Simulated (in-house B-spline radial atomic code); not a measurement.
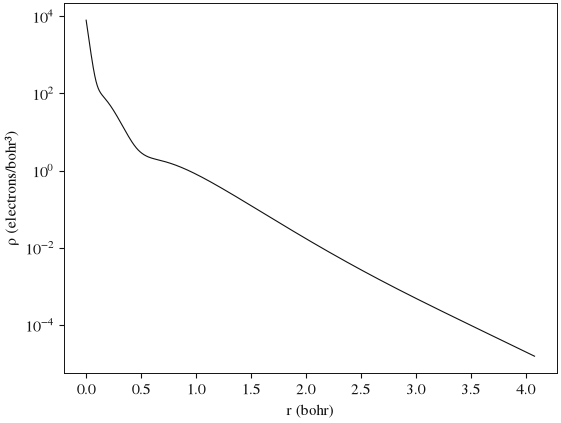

The vanadium ion V³⁺ in the configuration [Ar] 3d2 (high spin). Level of theory: non-relativistic PW91, spin-polarised, spherical fractional occupations, point nucleus, basis-set limit. Computed with an in-house B-spline radial code.

The plot shows the electron density ρ(r) on a logarithmic scale.

Read the plot.

The density falls from 7900 electrons/bohr³ at the inner end (r = 0.00087 bohr) to 0.001 at r = 2.79 bohr, a common measure of the size of an atom or ion. At the nucleus d ln ρ/dr is −46 per bohr, near the cusp value −2Z = −46. The steps in the slope mark the shells; the radial density has its minima at 0.10 and 0.53 bohr.

Cost: the calculation behind this took 0.13 s of wall time on one thread (processor not recorded).
